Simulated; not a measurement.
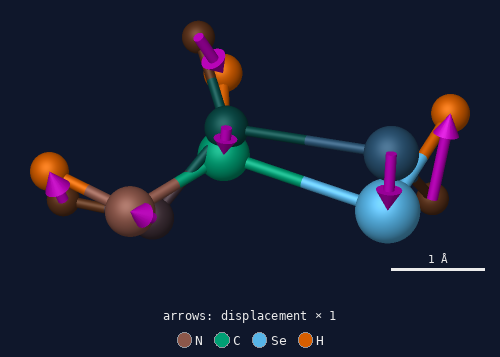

A relaxation of CH₃NSe. The starting structure is drawn faded, the final one solid; purple arrows show the displacements, at their true length. The two geometries are superimposed by the best rigid fit.

A ball-and-stick model, seen face on.

The run was meant to prepare an end point of a later path (torsion) calculation, from a guessed geometry; whether the relaxed structure still is that end point isn't judged here.

Level of theory: RKS B3LYP/def2-SVP. Set-up: no spin polarisation; force threshold 0.015 eV/Å; at most 40 steps.

Which element moves most?

Answer. Hydrogen: up to 1.00 Å, against 0.68 Å for selenium.

Describe the change and its energy.

Answer. Over 11 geometry steps the energy falls by 38.7 kJ/mol. Largest force component: 1.4 eV/Å at the start, 0.0068 eV/Å at the end. The largest move after the best rigid fit is that of an H atom, 1.00 Å. Largest moves by element: H 1.00 Å, Se 0.68 Å, N 0.37 Å, C 0.33 Å. Some distances before and after: H–Se 1.537 → 1.477 Å, C–Se 1.892 → 1.924 Å, C–H 1.100 → 1.106 Å. Among the angles between lasting bonds that change: Se–C–H 120.3° → 113.6°, N–C–H 121.4° → 126.6°, C–N–H 116.1° → 111.1°. Among other motions, groups turn about C–Se by about 90°. The run took 31 s on 1 thread of Arm Neoverse V2, with other jobs on the host, peak memory 0.17 GiB.
